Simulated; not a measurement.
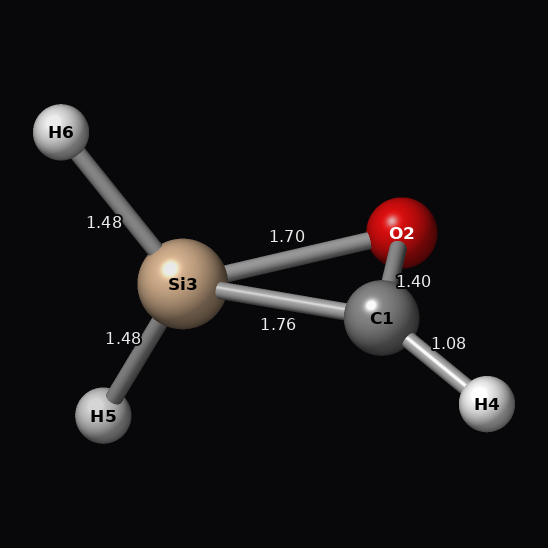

The numbers beside the sticks are distances in Å. Sticks don't show bond order. Charge 0, doublet. The computed structure is the end point of a PBE0-D4/def2-TZVP optimisation. No frequency run is at hand to confirm it as a minimum.

**Assign a bond order to each marked bond.**

C1–O2 single; C1–Si3 single; C1–H4 single; O2–Si3 single; Si3–H5 single; Si3–H6 single. This is one Lewis structure.

**Give the structure as SMILES.**

[CH]1O[SiH2]1

Timing: the PBE0-D4/def2-TZVP relaxation behind this (6 atoms in its input) took 25 s of wall time on 2 threads of Arm Neoverse V1. The host was shared, and the program was a development build.
